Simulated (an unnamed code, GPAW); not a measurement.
## Ballistic transport through an Ir chain with a Sn atom bridging one bond, from relaxation to T(E)

Aim: the conductance of an Ir chain with a Sn atom bridging one bond after relaxation, and whether geometry, basis or functional moves it most.

Program: GPAW 26.7.0 and the unnamed code. Level of theory: unnamed-code plane waves; relaxation of the junction with the lead ends held; PAW set soft_1, in the first sound run; inputs show where later runs differ. Results are calculated unless marked as measured.

## Step 1: Starting point

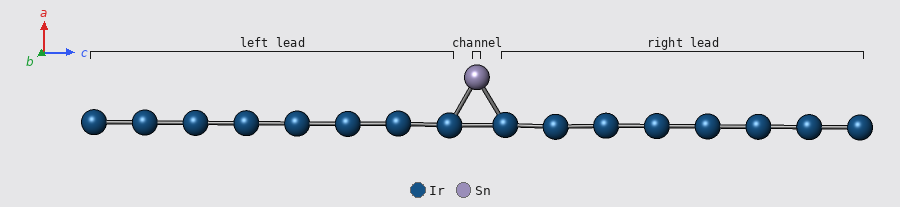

The starting structure, seen from the side, with the c axis across the page (iridium blue, tin purple).

The cell holds 17 atoms: 16 Ir and 1 Sn. Its edges and angles: a = 9.000 Å, b = 9.000 Å, c = 37.000 Å, α = 90.0°, β = 90.0°, γ = 90.0°. Regions: left lead, 8 atoms (8 Ir); channel, 1 atom (1 Sn); right lead, 8 atoms (8 Ir). Vacuum lies along a and b. The structure is stacked along c, and the current runs across the ab planes.

## Step 2: Relaxation

Transmission follows bond lengths closely, so the atoms between the held lead ends are relaxed first, from a slightly shaken start that lets symmetry break.

Contents of input.yaml:

```yaml
crystal:
  lattice:
    - [9.0, 0.0, 0.0]
    - [0.0, 9.0, 0.0]
    - [0.0, 0.0, 37.0]
  atoms:
    - { symbol: Ir, position: [0.5, 0.5, 0.0310810811] }
    - { symbol: Ir, position: [0.5, 0.5, 0.0932432432] }
    - { symbol: Ir, position: [0.5, 0.5, 0.1554054054] }
    - { symbol: Ir, position: [0.5, 0.5, 0.2175675676] }
    - { symbol: Ir, position: [0.5, 0.5, 0.2797297297] }
    - { symbol: Ir, position: [0.5, 0.5, 0.3418918919] }
    - { symbol: Ir, position: [0.5036708748, 0.5011281043, 0.4036162393] }
    - { symbol: Ir, position: [0.4957991938, 0.4936845958, 0.4662313283] }
    - { symbol: Sn, position: [0.7382968437, 0.4970928135, 0.4998200247] }
    - { symbol: Ir, position: [0.4998271799, 0.4924107239, 0.5345339026] }
    - { symbol: Ir, position: [0.493243848, 0.506198747, 0.596424785] }
    - { symbol: Ir, position: [0.5, 0.5, 0.6581081081] }
    - { symbol: Ir, position: [0.5, 0.5, 0.7202702703] }
    - { symbol: Ir, position: [0.5, 0.5, 0.7824324324] }
    - { symbol: Ir, position: [0.5, 0.5, 0.8445945946] }
    - { symbol: Ir, position: [0.5, 0.5, 0.9067567568] }
    - { symbol: Ir, position: [0.5, 0.5, 0.9689189189] }
kpoints:
  mp_grid: { grid: [1, 1, 2] }
hamiltonian:
  xc: pbe
  pseudopotentials: { kind: paw, paw: { folder: soft_1 } }
scf:
  occupations: { method: fermi_dirac, width: 0.1 }
relax:
  f_tol: 0.03
  max_steps: 80
  constraints: [{ sites: [0, 1, 2, 3, 4, 5, 11, 12, 13, 14, 15, 16] }]
```

The run is started by

```
$ dft run input.yaml --threads 4 --pin off --max-ram 8192MiB --backend cpu --events-out ev --progress --plain --runs-dir out
```

Numbers of over 12 decimals in the logs are rounded to 6 here.

What it wrote:

```text
Engine: dft, x86_64-unknown-linux-gnu
Pseudopotentials: kind: paw
Pseudopotential: Ir, paw, valence charge 17, recommended cutoff 420 eV (normal), soft_1/Ir.paw
Pseudopotential: Sn, paw, valence charge 14, recommended cutoff 420 eV (normal), soft_1/Sn.paw
Functional definition: PBE
  parameter kappa = 0.804
  parameter beta = 0.066725
  exchange = pbe_x(kappa = kappa, mu = beta*pi^2/3)
  correlation = pbe_c(beta = beta)
Crystal: 17 atoms, lattice volume = 2997.000 Å³
Basis set: ecut = 420 eV, 58559 PW (Γ), exchange–correlation on 128×128×500 points (8 copies of the dense FFT grid, shifted against one another)
Bands: 172, of which v1, the nominal top of the filled ones, is band 143 counted from 1 (142 counted from 0)
Symmetry: 1 space group operations
Space group: P1 (ITA 1), of the structure as read, at distance tolerance 1.4e-4 Å
k-points: 2
Non-local potential: Ir, projectors of the file, l = 0: 3, l = 1: 2, l = 2: 2, l = 3: 1
Non-local potential: Sn, projectors of the file, l = 0: 2, l = 1: 2, l = 2: 2, l = 3: 1
PAW form: soft (Blöchl's): semilocal exchange-correlation on the pseudo side does not see the compensation charge
PAW one-centre angular grid: Ir, 590 points (default); XC on 64 Gauss nodes
PAW one-centre angular grid: Sn, 590 points (default); XC on 64 Gauss nodes
Initial density: superposition of atomic densities (neutral atoms: chi_scale 0, normalization atom)
Initial wavefunctions: pseudopotential atomic-orbital guess
Functional: x = pbe(κ = 0.804, μ = 0.219515), c = pbe(β = 0.066725)
SCF iter   1: F=—  HF=-196958.052877 eV  |F-HF|=—  |Δ(HF+E_count)|=         —  Δρ=2.19e-2  dr2=1.49e1  ethr=3.10e-3  ⟨swp⟩=7.0  Hψ=1368  notcnv=0  defer=3
preconditioner: auto → LDOS  [metal: Δε(μ)=0.114 eV  Ē_g=3.995 eV  σ=0.100 eV  W_gap=0.28  n_scr=328 (ndim 8)  ℏωp=8.3 eV  f_vac=0.739  D(μ)=41.37/eV (n_scr^D=206)  β→1.0]
SCF iter   2: F=—  HF=-196954.558616 eV  |F-HF|=—  |Δ(HF+E_count)|=    3.49e0  Δρ=1.06e-2  dr2=7.83e0  ethr=3.10e-3  ⟨swp⟩=3.0  Hψ=734  notcnv=0  defer=3
SCF iter   3: F=—  HF=-196954.290587 eV  |F-HF|=—  |Δ(HF+E_count)|=   2.68e-1  Δρ=3.82e-3  dr2=4.78e-1  ethr=2.74e-3  ⟨swp⟩=3.0  Hψ=517  notcnv=0  defer=3
SCF iter   4: F=—  HF=-196954.259174 eV  |F-HF|=—  |Δ(HF+E_count)|=   3.14e-2  Δρ=1.59e-3  dr2=1.58e-1  ethr=1.67e-4  ⟨swp⟩=3.0  Hψ=696  notcnv=0  defer=4
SCF iter   5: F=—  HF=-196954.230768 eV  |F-HF|=—  |Δ(HF+E_count)|=   2.84e-2  Δρ=4.63e-4  dr2=1.67e-2  ethr=5.53e-5  ⟨swp⟩=2.0  Hψ=543  notcnv=0  defer=4
SCF iter   6: F=—  HF=-196954.231723 eV  |F-HF|=—  |Δ(HF+E_count)|=   9.55e-4  Δρ=2.23e-4  dr2=4.12e-3  ethr=5.83e-6  ⟨swp⟩=2.0  Hψ=565  notcnv=0  defer=4
SCF iter   7: F=—  HF=-196954.231568 eV  |F-HF|=—  |Δ(HF+E_count)|=   1.55e-4  Δρ=9.25e-5  dr2=5.70e-4  ethr=1.44e-6  ⟨swp⟩=2.0  Hψ=407  notcnv=0  defer=4
SCF iter   8: F=—  HF=-196954.231596 eV  |F-HF|=—  |Δ(HF+E_count)|=   2.79e-5  Δρ=4.38e-5  dr2=1.34e-4  ethr=1.99e-7  ⟨swp⟩=1.0  Hψ=340  notcnv=0  defer=4
SCF iter   9: F=—  HF=-196954.231590 eV  |F-HF|=—  |Δ(HF+E_count)|=   5.24e-6  Δρ=2.33e-5  dr2=4.44e-5  ethr=4.68e-8  ⟨swp⟩=2.0  Hψ=345  notcnv=0  defer=4
SCF iter  10: F=-196954.231581 eV  HF=-196954.231592 eV  |F-HF|=1.08e-5  |Δ(HF+E_count)|=   1.11e-6  Δρ=1.31e-5  dr2=1.30e-5  ethr=7.87e-9  ⟨swp⟩=4.0  Hψ=955  notcnv=0
SCF 1 converged in 10 iterations: F = -196954.231581 eV  dr2 = 1.30e-5
  greatest PAW one-centre occupation: 1.000 electrons in one spin orbital (limit 2), on the Ir atom at site 7 (counted from 0), in its partial waves of l = 0
relax step   1: F+E_penalty+E_count = -196954.23158081 eV  Δ(F+E_penalty+E_count) = +0.000e0 eV  max|allowed force component| = 1.668e0 eV/Å  Δτ_max = 0.0000 Å  (10 SCF iters, dr2 threshold 2.25e-5 eV, accepted)
Initial density: handed on by an earlier stage of this run
Initial wavefunctions: those handed on with the density
iter 1 solved again at ethr=2.29e-4 eV; its pass at ethr=3.10e-3 eV (dr2=6.56e-1 eV) is discarded
SCF iter   1: F=—  HF=-196954.493432 eV  |F-HF|=—  |Δ(HF+E_count)|=         —  Δρ=3.36e-3  dr2=5.52e-1  ethr=2.29e-4  ⟨swp⟩=1.0  Hψ=1125  notcnv=0  defer=2
preconditioner: auto → LDOS  [metal: Δε(μ)=0.023 eV  Ē_g=3.644 eV  σ=0.100 eV  W_gap=0.06  n_scr=328 (ndim 8)  ℏωp=8.3 eV  f_vac=0.755  D(μ)=49.46/eV (n_scr^D=280)  β→1.0]
SCF iter   2: F=—  HF=-196954.492258 eV  |F-HF|=—  |Δ(HF+E_count)|=   1.17e-3  Δρ=2.84e-3  dr2=6.63e-1  ethr=1.93e-4  ⟨swp⟩=3.5  Hψ=605  notcnv=0  defer=2
SCF iter   3: F=—  HF=-196954.384458 eV  |F-HF|=—  |Δ(HF+E_count)|=   1.08e-1  Δρ=4.86e-4  dr2=1.84e-2  ethr=1.93e-4  ⟨swp⟩=3.0  Hψ=646  notcnv=0  defer=2
SCF iter   4: F=—  HF=-196954.383345 eV  |F-HF|=—  |Δ(HF+E_count)|=   1.11e-3  Δρ=1.92e-4  dr2=3.73e-3  ethr=6.44e-6  ⟨swp⟩=2.0  Hψ=490  notcnv=0  defer=2
SCF iter   5: F=—  HF=-196954.383528 eV  |F-HF|=—  |Δ(HF+E_count)|=   1.83e-4  Δρ=9.83e-5  dr2=5.16e-4  ethr=1.30e-6  ⟨swp⟩=1.0  Hψ=342  notcnv=0  defer=2
SCF iter   6: F=-196954.383421 eV  HF=-196954.383493 eV  |F-HF|=7.14e-5  |Δ(HF+E_count)|=   3.56e-5  Δρ=3.69e-5  dr2=8.92e-5  ethr=3.50e-8  ⟨swp⟩=3.5  Hψ=1311  notcnv=0
SCF 2 converged in 6 iterations: F = -196954.383421 eV  dr2 = 8.92e-5
relax step   2: F+E_penalty+E_count = -196954.38342118 eV  Δ(F+E_penalty+E_count) = -1.518e-1 eV  max|allowed force component| = 1.264e0 eV/Å  Δτ_max = 0.1747 Å  (6 SCF iters, dr2 threshold 1.00e-4 eV, accepted)
SCF iter   1: F=—  HF=-196954.634786 eV  |F-HF|=—  |Δ(HF+E_count)|=         —  Δρ=3.14e-3  dr2=5.56e-1  ethr=2.22e-3  ⟨swp⟩=5.0  Hψ=719  notcnv=0  defer=2
preconditioner: auto → LDOS  [metal: Δε(μ)=0.023 eV  Ē_g=3.628 eV  σ=0.100 eV  W_gap=0.06  n_scr=328 (ndim 8)  ℏωp=8.3 eV  f_vac=0.755  D(μ)=49.56/eV (n_scr^D=288)  β→1.0]
SCF iter   2: F=—  HF=-196954.618633 eV  |F-HF|=—  |Δ(HF+E_count)|=   1.62e-2  Δρ=1.46e-3  dr2=1.19e-1  ethr=1.95e-4  ⟨swp⟩=3.0  Hψ=616  notcnv=0  defer=2
SCF iter   3: F=—  HF=-196954.609794 eV  |F-HF|=—  |Δ(HF+E_count)|=   8.84e-3  Δρ=8.97e-4  dr2=3.29e-2  ethr=4.16e-5  ⟨swp⟩=2.5  Hψ=552  notcnv=0  defer=2
SCF iter   4: F=—  HF=-196954.602989 eV  |F-HF|=—  |Δ(HF+E_count)|=   6.80e-3  Δρ=1.77e-4  dr2=1.34e-3  ethr=1.15e-5  ⟨swp⟩=2.0  Hψ=445  notcnv=0  defer=2
SCF iter   5: F=—  HF=-196954.602795 eV  |F-HF|=—  |Δ(HF+E_count)|=   1.94e-4  Δρ=4.80e-5  dr2=1.17e-4  ethr=4.67e-7  ⟨swp⟩=2.0  Hψ=509  notcnv=0  defer=2
SCF iter   6: F=-196954.602813 eV  HF=-196954.602828 eV  |F-HF|=1.48e-5  |Δ(HF+E_count)|=   3.34e-5  Δρ=2.26e-5  dr2=3.06e-5  ethr=3.49e-8  ⟨swp⟩=3.0  Hψ=1131  notcnv=0
SCF 3 converged in 6 iterations: F = -196954.602813 eV  dr2 = 3.06e-5
[...]
relax step  10: F+E_penalty+E_count = -196954.87854288 eV  Δ(F+E_penalty+E_count) = -6.206e-7 eV  max|allowed force component| = 1.584e-2 eV/Å  Δτ_max = 0.0000 Å  (4 SCF iters, accepted)
relax step  11: F+E_penalty+E_count = -196954.87904724 eV  Δ(F+E_penalty+E_count) = -5.044e-4 eV  max|allowed force component| = 4.564e-2 eV/Å  Δτ_max = 0.0534 Å  (8 SCF iters, accepted)
relax step  12: F+E_penalty+E_count = -196954.87952687 eV  Δ(F+E_penalty+E_count) = -4.796e-4 eV  max|allowed force component| = 6.351e-2 eV/Å  Δτ_max = 0.0474 Å  (5 SCF iters, dr2 threshold 2.08e-6 eV, accepted)
relax step  13: F+E_penalty+E_count = -196954.88054370 eV  Δ(F+E_penalty+E_count) = -1.017e-3 eV  max|allowed force component| = 1.884e-1 eV/Å  Δτ_max = 0.1636 Å  (6 SCF iters, dr2 threshold 4.03e-6 eV, accepted)
relax step  14: F+E_penalty+E_count = -196954.88154490 eV  Δ(F+E_penalty+E_count) = -1.001e-3 eV  max|allowed force component| = 1.444e-1 eV/Å  Δτ_max = 0.0159 Å  (4 SCF iters, dr2 threshold 3.55e-5 eV, accepted)
relax step  15: F+E_penalty+E_count = -196954.88524124 eV  Δ(F+E_penalty+E_count) = -3.696e-3 eV  max|allowed force component| = 5.049e-2 eV/Å  Δτ_max = 0.1122 Å  (7 SCF iters, dr2 threshold 1.22e-5 eV, accepted)
relax step  16: F+E_penalty+E_count = -196954.88880349 eV  Δ(F+E_penalty+E_count) = -3.562e-3 eV  max|allowed force component| = 1.277e-1 eV/Å  Δτ_max = 0.1950 Å  (9 SCF iters, accepted)
relax step  17: F+E_penalty+E_count = -196954.89163241 eV  Δ(F+E_penalty+E_count) = -2.829e-3 eV  max|allowed force component| = 2.544e-1 eV/Å  Δτ_max = 0.1949 Å  (8 SCF iters, dr2 threshold 1.99e-6 eV, accepted)
relax step  18: F+E_penalty+E_count = -196954.89399027 eV  Δ(F+E_penalty+E_count) = -2.358e-3 eV  max|allowed force component| = 2.027e-1 eV/Å  Δτ_max = 0.0545 Å  (5 SCF iters, dr2 threshold 6.47e-5 eV, accepted)
relax step  19: F+E_penalty+E_count = -196954.89866230 eV  Δ(F+E_penalty+E_count) = -4.672e-3 eV  max|allowed force component| = 4.450e-2 eV/Å  Δτ_max = 0.1422 Å  (7 SCF iters, dr2 threshold 2.61e-5 eV, accepted)
relax step  20: F+E_penalty+E_count = -196954.90170569 eV  Δ(F+E_penalty+E_count) = -3.043e-3 eV  max|allowed force component| = 7.141e-2 eV/Å  Δτ_max = 0.1955 Å  (9 SCF iters, accepted)
relax step  21: F+E_penalty+E_count = -196954.90320813 eV  Δ(F+E_penalty+E_count) = -1.502e-3 eV  max|allowed force component| = 1.248e-1 eV/Å  Δτ_max = 0.1952 Å  (9 SCF iters, accepted)
relax step  22: F+E_penalty+E_count = -196954.90387003 eV  Δ(F+E_penalty+E_count) = -6.619e-4 eV  max|allowed force component| = 7.233e-2 eV/Å  Δτ_max = 0.0170 Å  (4 SCF iters, dr2 threshold 1.56e-5 eV, accepted)
relax step  23: F+E_penalty+E_count = -196954.90467662 eV  Δ(F+E_penalty+E_count) = -8.066e-4 eV  max|allowed force component| = 1.319e-2 eV/Å  Δτ_max = 0.0888 Å  (6 SCF iters, dr2 threshold 1.76e-6 eV, accepted)
relax step  24: F+E_penalty+E_count = -196954.90467711 eV  Δ(F+E_penalty+E_count) = -4.921e-7 eV  max|allowed force component| = 1.304e-2 eV/Å  Δτ_max = 0.0000 Å  (3 SCF iters, accepted)
relax step  25: F+E_penalty+E_count = -196954.90491892 eV  Δ(F+E_penalty+E_count) = -2.418e-4 eV  max|allowed force component| = 9.354e-3 eV/Å  Δτ_max = 0.0780 Å  (8 SCF iters, accepted)
SCF iter   1: F=—  HF=-196954.905296 eV  |F-HF|=—  |Δ(HF+E_count)|=         —  Δρ=3.76e-4  dr2=4.84e-3  ethr=1.26e-5  ⟨swp⟩=4.0  Hψ=879  notcnv=0  defer=2
preconditioner: auto → LDOS  [metal: Δε(μ)=0.041 eV  Ē_g=3.610 eV  σ=0.100 eV  W_gap=0.10  n_scr=328 (ndim 8)  ℏωp=8.3 eV  f_vac=0.754  D(μ)=49.47/eV (n_scr^D=280)  β→1.0]
SCF iter   2: F=—  HF=-196954.905694 eV  |F-HF|=—  |Δ(HF+E_count)|=   3.99e-4  Δρ=2.71e-4  dr2=4.05e-3  ethr=1.69e-6  ⟨swp⟩=3.0  Hψ=626  notcnv=0  defer=2
SCF iter   3: F=—  HF=-196954.904710 eV  |F-HF|=—  |Δ(HF+E_count)|=   9.84e-4  Δρ=6.51e-5  dr2=2.73e-4  ethr=1.42e-6  ⟨swp⟩=2.0  Hψ=500  notcnv=0  defer=2
SCF iter   4: F=—  HF=-196954.904713 eV  |F-HF|=—  |Δ(HF+E_count)|=   3.08e-6  Δρ=1.47e-5  dr2=1.36e-5  ethr=9.53e-8  ⟨swp⟩=2.0  Hψ=487  notcnv=0  defer=2
SCF iter   5: F=—  HF=-196954.904964 eV  |F-HF|=—  |Δ(HF+E_count)|=   2.51e-4  Δρ=8.79e-6  dr2=5.90e-6  ethr=4.76e-9  ⟨swp⟩=2.0  Hψ=550  notcnv=0  defer=2
SCF iter   6: F=—  HF=-196954.904965 eV  |F-HF|=—  |Δ(HF+E_count)|=   3.22e-7  Δρ=3.39e-6  dr2=7.65e-7  ethr=2.06e-9  ⟨swp⟩=2.0  Hψ=461  notcnv=0  defer=2
SCF iter   7: F=—  HF=-196954.904965 eV  |F-HF|=—  |Δ(HF+E_count)|=   1.38e-7  Δρ=1.46e-6  dr2=1.44e-7  ethr=2.68e-10  ⟨swp⟩=1.5  Hψ=343  notcnv=0  defer=2
SCF iter   8: F=-196954.904965 eV  HF=-196954.904965 eV  |F-HF|=1.10e-8  |Δ(HF+E_count)|=   3.26e-9  Δρ=5.72e-7  dr2=1.97e-8  ethr=3.50e-11  ⟨swp⟩=4.0  Hψ=1062  notcnv=0
SCF 26 converged in 8 iterations: F = -196954.904965 eV  dr2 = 1.97e-8
relax step  26: F+E_penalty+E_count = -196954.90496489 eV  Δ(F+E_penalty+E_count) = -4.596e-5 eV  max|allowed force component| = 5.091e-3 eV/Å  Δτ_max = 0.0415 Å  (8 SCF iters, accepted)
SCF converged after 8 iterations
Free energy (F): -196954.904965 eV
Harris-Foulkes:  -196954.904965 eV  (|F-HF|=1.10e-8)
Internal energy: -196953.354512 eV  (E = F + TS)
E sigma→0 (E₀):  -196954.129738 eV
Entropy (-TS):   -1.550453 eV (-91.203 meV/atom)
Fermi energy:    -3.156776 eV
--- Per-component energies (eV) ---
  E_band       = -8969.003398
  E_kinetic    = 8769.567865
  E_local      = -89587.186250  (includes V_loc(G=0)·N_el)
  E_nonlocal   = 3226.926279
  E_hartree    = 38774.926929
  E_xc         = -3741.309821
  E_vxc        = -4089.835032  (∫ρ·V_xc dr)
  E_paw        = -152626.751089  (= ΣΔE_a)
  E_vpaw       = -4838.337810  (= ΣTr[D̂ρ^β])
  E_aug_tail   = 0.006115  (compensation charges beyond the density's cutoff)
  E_ewald      = -1769.534539
  E_smearing   = -1.550453  (= −TS)
  E_closure    = 0.000000  (closes the sum)
  Σ components = -196954.904965   (vs F -196954.904965, Δ=0.00e0)
--- Forces (eV/Å), atoms counted from 1 ---
  atom   1  Ir    -0.00237621    -0.00236754     0.10172991
  atom   2  Ir     0.00407341     0.00400675     0.05246441
  atom   3  Ir    -0.00604047    -0.00595753    -0.20038598
  atom   4  Ir    -0.00493788    -0.00501454     0.07988411
  atom   5  Ir     0.20218345     0.20194111     0.40295135
  atom   6  Ir    -0.19261662    -0.19177588     0.96563267
  atom   7  Ir    -0.00163896    -0.00170350    -0.00293584
  atom   8  Ir     0.00509118     0.00425114     0.00354793
  atom   9  Sn    -0.00426461    -0.00376237    -0.00260374
  atom  10  Ir     0.00108824     0.00061938     0.00232302
  atom  11  Ir     0.00044742     0.00023892    -0.00338071
  atom  12  Ir    -0.19335292    -0.19253138    -0.96299371
  atom  13  Ir     0.20171252     0.20141527    -0.40376783
  atom  14  Ir    -0.00526693    -0.00522553    -0.07836802
  atom  15  Ir    -0.00578444    -0.00580305     0.20037257
  atom  16  Ir     0.00381814     0.00384386    -0.05278484
  atom  17  Ir    -0.00215468    -0.00219086    -0.10168798
  max |Σ_I F_I| component: 1.94e-5 eV/Å
--- Relaxed structure (26 steps of the walk, 26 accepted, 0 SCFs on fresh bases) ---
  F+E_penalty+E_count = -196954.90496489 eV   max|allowed force component| = 5.091e-3 eV/Å
  atoms:
    - { symbol: Ir, position: [0.5, 0.5, 0.0310810811] }
    - { symbol: Ir, position: [0.5, 0.5, 0.0932432432] }
    - { symbol: Ir, position: [0.5, 0.5, 0.1554054054] }
    - { symbol: Ir, position: [0.5, 0.5, 0.217568] }
    - { symbol: Ir, position: [0.5, 0.5, 0.2797297297] }
    - { symbol: Ir, position: [0.5, 0.5, 0.3418918919] }
    - { symbol: Ir, position: [0.558658, 0.558554, 0.402419] }
    - { symbol: Ir, position: [0.508835, 0.509028, 0.465026] }
    - { symbol: Sn, position: [0.684575, 0.683764, 0.500000] }
    - { symbol: Ir, position: [0.508886, 0.509005, 0.534931] }
    - { symbol: Ir, position: [0.558477, 0.558393, 0.597573] }
    - { symbol: Ir, position: [0.5, 0.5, 0.6581081081] }
    - { symbol: Ir, position: [0.5, 0.5, 0.7202702703] }
    - { symbol: Ir, position: [0.5, 0.5, 0.782432] }
    - { symbol: Ir, position: [0.5, 0.5, 0.844595] }
    - { symbol: Ir, position: [0.5, 0.5, 0.9067567568] }
    - { symbol: Ir, position: [0.5, 0.5, 0.968919] }
```

Elapsed: 3.9 min, on 4 threads of AMD EPYC 9R14 (Zen 4), shared host; peak memory 4.6 GiB.

Relaxation path (22 of 26):

| step | energy less that of the first step (eV) | largest force component (eV/Å) |
| --- | --- | --- |
| 1 | 0.0000 | 1.6684 |
| 2 | -0.1518 | 1.2636 |
| 3 | -0.3712 | 0.4731 |
| 5 | -0.5701 | 0.3963 |
| 6 | -0.6084 | 0.3051 |
| 7 | -0.6307 | 0.2296 |
| 8 | -0.6433 | 0.0879 |
| 9 | -0.6470 | 0.0159 |
| 11 | -0.6475 | 0.0456 |
| 12 | -0.6479 | 0.0635 |
| 13 | -0.6490 | 0.1884 |
| 14 | -0.6500 | 0.1444 |
| 15 | -0.6537 | 0.0505 |
| 16 | -0.6572 | 0.1277 |
| 18 | -0.6624 | 0.2027 |
| 19 | -0.6671 | 0.0445 |
| 20 | -0.6701 | 0.0714 |
| 21 | -0.6716 | 0.1248 |
| 22 | -0.6723 | 0.0723 |
| 24 | -0.6731 | 0.0130 |
| 25 | -0.6733 | 0.0094 |
| 26 | -0.6734 | 0.0051 |

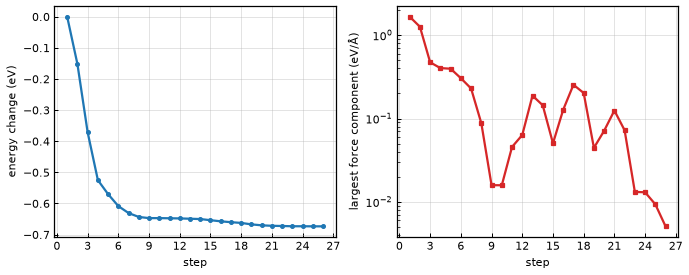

Energy and largest force along the relaxation.

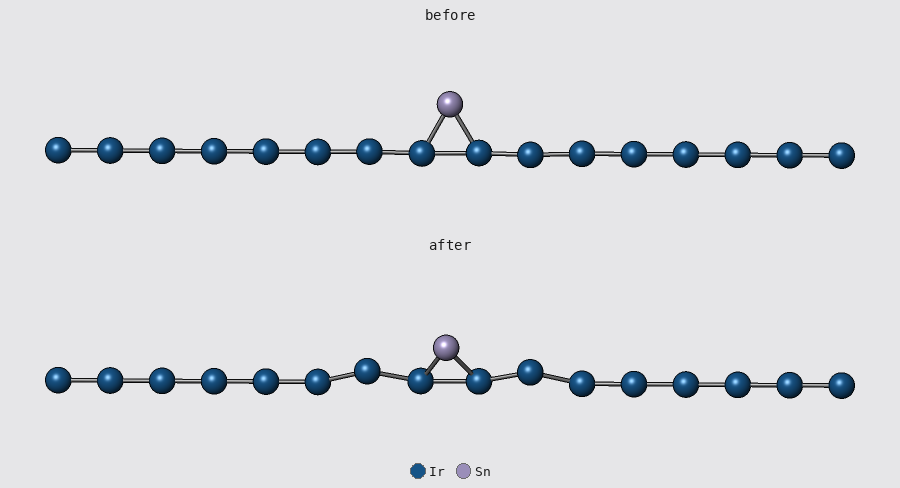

Before and after, at one scale.

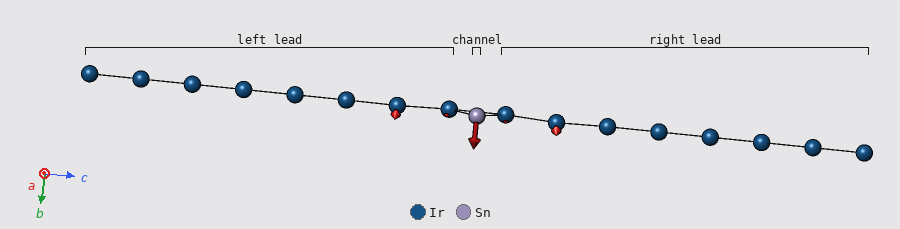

Displacements in the relaxation, scaled; the longest in the cell stands for 1.75 Å.

The atoms that moved most (Å):

| atom | dx | dy | dz | length |
| --- | --- | --- | --- | --- |
| Sn9 | -0.483 | 1.680 | 0.007 | 1.748 |
| Ir11 | 0.587 | 0.470 | 0.042 | 0.753 |
| Ir7 | 0.495 | 0.517 | -0.044 | 0.717 |
| Ir8 | 0.117 | 0.138 | -0.045 | 0.187 |
| Ir10 | 0.082 | 0.149 | 0.015 | 0.171 |

This step gave:

| Quantity | Value |
| --- | --- |
| free energy | -196954.9050 eV |
| smearing term TS | 1.550 eV |
| symmetry operations | 1 |

The relaxation lowered the energy of the cell by 0.673 eV.

[end of part 1 of 4]

[Logs are printed without paths, hosts, clocks, repeated set-up lines and the standing remarks that a program may print on its own settings, such as how far it seeks lower states.]

[Hosts, paths, dates, database ids (printed as entryN), source tags and the programs' standing remarks are cut or masked in the printed files.]
